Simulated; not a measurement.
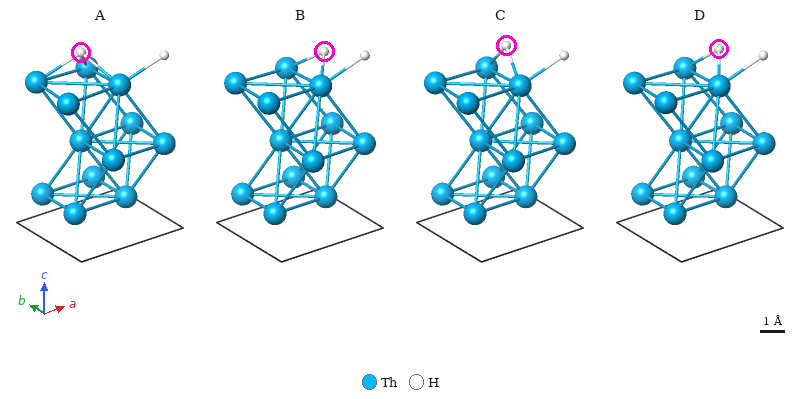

4 geometries from a converged minimum-energy path of H2 on Th(111) (14 atoms in the cell), shuffled. The picture is a ball-and-stick view of the simulation cell, with the vacuum cut short (origin moved), seen slightly off an axis. The moving atom is ringed, with any periodic copies. Bonds to atoms that aren't drawn are left out.

Computed with an electronic-structure code, DFT LDA, scalar-relativistic, plane waves, PAW. Set-up: plane-wave cutoff 420 eV; k-point mesh 4 × 4 × 1; Gaussian smearing 0.1 eV; 4 atoms held fixed; 5 movable images; climbing image; force threshold 0.03 eV/Å; iteration limit 20; starting path by image-dependent pair potential.

Q: Which of them lies highest in energy?

A: C. In order along the path, whose images run from 0 to 6: B (image 0, 0.000 eV), D (image 1, +0.041 eV), C (image 3, +0.231 eV), A (image 6, −0.182 eV). An H atom travels furthest, 2.03 Å from end to end, on a path that bends up to 0.28 Å away from the straight line. At the highest image its nearest neighbour (Th) is 2.25 Å away, against 2.20 Å at the start.

Limits of the set-up: the periodic images lie only 7.2 Å apart, so the values are limited by the cell's size.

The run took 11 min on 4 threads of Intel(R) Xeon(R) Platinum 8259CL CPU @ 2.50GHz (Skylake/Cascade Lake) (shared host), peak memory 3.6 GiB.
